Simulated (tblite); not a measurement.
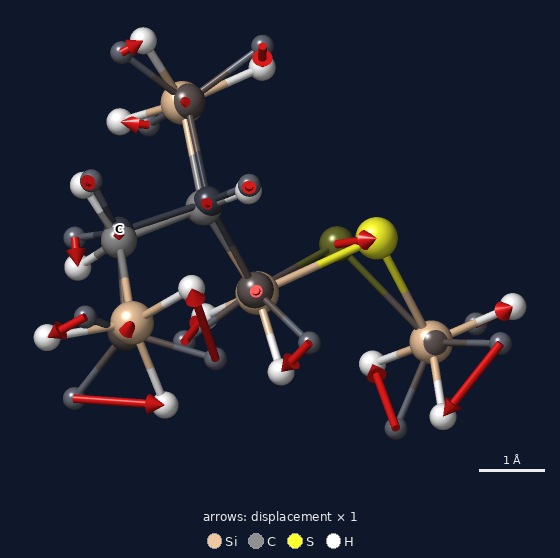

A relaxation of C₂H₁₄SSi₄. The starting structure is drawn faded, the final one solid; red arrows show the displacements, at their true length. The two geometries are superimposed by the best rigid fit.

Style: ball-and-stick. Shown from a free direction.

Theory: tblite 0.8.0, GFN2-xTB geometry optimisation, gas phase. 

Describe the change and its energy.

The energy falls by 0.517 eV in 197 geometry steps. An H atom moves most after the best rigid fit: 1.72 Å. Largest moves by element: H 1.72 Å, S 0.91 Å, Si 0.45 Å, C 0.18 Å. Some distances before and after: Si–Si 3.260 → 3.672 Å, C–Si 1.870 → 1.917 Å, C–Si 1.849 → 1.890 Å, C–Si 1.861 → 1.901 Å. Among the angles between lasting bonds that change: C–Si–H 107.1° → 114.7°, S–Si–H 109.6° → 103.1°, H–Si–H 106.4° → 112.9°. Among other motions, groups turn about C–Si by about 50°, C–Si by about 30°, S–Si by about 25°. The run took 2.1 s on 1 thread of Arm Neoverse V2, on a shared host.
